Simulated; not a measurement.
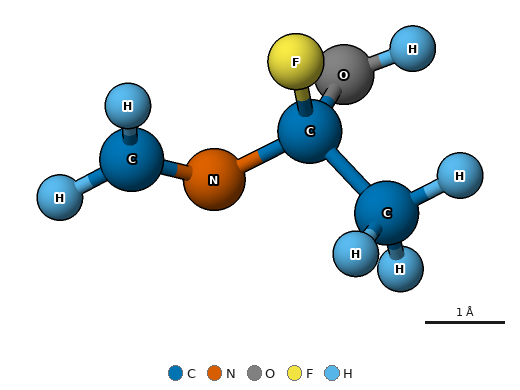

The structure as given in the input (ball-and-stick view, seen at a tilt). Bond lengths as drawn: C–C 1.51 Å, C–F 1.40 Å, C–H 1.09 Å, C–N 1.26 to 1.43 Å, C–O 1.37 Å and H–O 0.96 Å.

**Single-point calculation, with input and output: C$_{3}$H$_{6}$FNO**

System: C$_{3}$H$_{6}$FNO, multiplicity 3.
Method: UKS B2PLYP/6-31++G**.

The geometry comes from this level: PBE0-D4/def2-TZVP.

**Input file**
```yaml
crystal:
  periodic: [false, false, false]
  atoms:
    - {symbol: C, position_ang: [-0.392030, 0.604098, 1.918483]}
    - {symbol: N, position_ang: [-0.740348, -0.082583, 0.924163]}
    - {symbol: C, position_ang: [-0.152167, 0.181581, -0.350580]}
    - {symbol: C, position_ang: [0.643223, -1.016022, -0.820206]}
    - {symbol: O, position_ang: [-1.188003, 0.523345, -1.187456]}
    - {symbol: F, position_ang: [0.738774, 1.264670, -0.314815]}
    - {symbol: H, position_ang: [-0.846504, 0.380681, 2.882615]}
    - {symbol: H, position_ang: [0.339568, 1.413594, 1.869790]}
    - {symbol: H, position_ang: [1.063527, -0.813051, -1.807679]}
    - {symbol: H, position_ang: [-0.010552, -1.885431, -0.870761]}
    - {symbol: H, position_ang: [1.460431, -1.219144, -0.128327]}
    - {symbol: H, position_ang: [-0.838819, 0.593161, -2.081231]}
basis:
  gaussian: {orbitals: "6-31++G**", nuclear_model: gaussian}
magnetization: {spin_polarized: true, initial_magnetization: 2}
hamiltonian: {xc: {name: B2PLYP}, dispersion: d4}
scf: {lower_state_search: light}
output: {forces: true}
```

Run on 4 CPU threads, shared host.

Run as:
```bash
dft run in.yaml --threads 4 --pin off --events-out ev --progress --plain --max-ram 10444MiB
```

**The program's output**
```
Error: invalid value for `hamiltonian.dispersion`: no damping is tabulated for this functional; type it, or the functional that lends it
```

**Outcome**

```json
{"quantity": "outcome", "value": "refused by the program"}
```

The input was spoiled on purpose: damping. The program refused the input: “invalid value for `hamiltonian.dispersion`: no damping is tabulated for this functional; type it, or the functional that lends it”

The run behind this (12 atoms in its input) lasted 0.05 s of wall time on 4 threads (processor not recorded). The program was a development build.
